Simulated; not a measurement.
Consider Ta wire of staggered 4-rings.

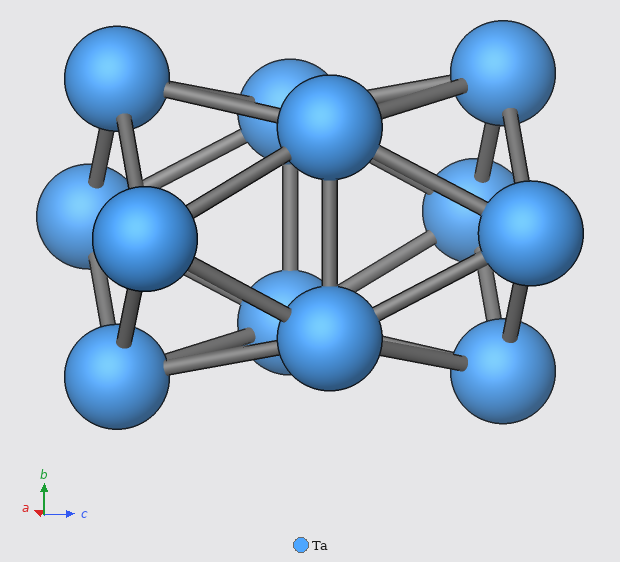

The structure (tantalum blue). Some periodic images of atoms are drawn too.

The cell holds 8 atoms: 8 Ta. Cell: a = 10.785 Å, b = 10.785 Å, c = 4.892 Å, α = 90.0°, β = 90.0°, γ = 90.0°. Vacuum lies along a and b. The structure's axis is c.

```xyz
8
Lattice="10.7850 0.0000 0.0000 0.0000 10.7850 0.0000 0.0000 0.0000 4.8921" Properties=species:S:1:pos:R:3
Ta    3.5310    5.3924    0.0000
Ta    5.3924    7.2539    0.0000
Ta    5.3924    3.5310    0.0000
Ta    7.2539    5.3924    0.0000
Ta    4.0750    6.7098    2.4460
Ta    4.0750    4.0750    2.4460
Ta    6.7098    6.7098    2.4460
Ta    6.7098    4.0750    2.4460
```

Computed with an electronic-structure code: DFT LDA, plane waves, PAW; bands of a perfect wire at the PBE geometry. Settings: cutoff 420 eV, 1×1×13 k-mesh, smearing width 0.05 eV. Spin-orbit coupling is left out.

**Question.** Give the electronic bands at this level of theory.

An even count of 104 valence electrons could fill 52 bands, but bands overlap in energy here, so the system is a metal. Of the bands kept, 4 cross the Fermi level on this path.

The electronic bands at the labelled points (eV, zero at the Fermi level):

| point | band 49 | band 50 | band 51 | band 52 | band 53 | band 54 | band 55 | band 56 |
| --- | --- | --- | --- | --- | --- | --- | --- | --- |
| Γ | -0.61 | -0.59 | -0.59 | -0.06 | 0.00 | 0.00 | 0.36 | 0.47 |
| Z | -0.91 | -0.90 | -0.23 | -0.23 | -0.23 | -0.23 | 1.07 | 1.13 |

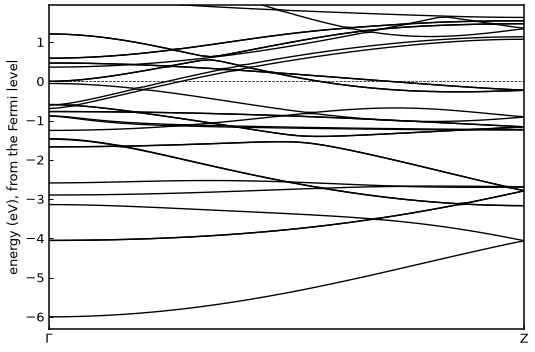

Electronic bands along the path.

Measured cost: 7.6 s on 8 threads of Intel Xeon Platinum 8488C (Sapphire Rapids), shared host (SCF and bands, LDA, Ta, 8 atoms, k-mesh 1×1×13, cutoff 420 eV).

[Logs are printed without paths, hosts, clocks, repeated set-up lines and the standing remarks that a program may print on its own settings, such as how far it seeks lower states.]

[Hosts, paths, dates, database ids (printed as entryN), source tags and the programs' standing remarks are cut or masked in the printed files.]
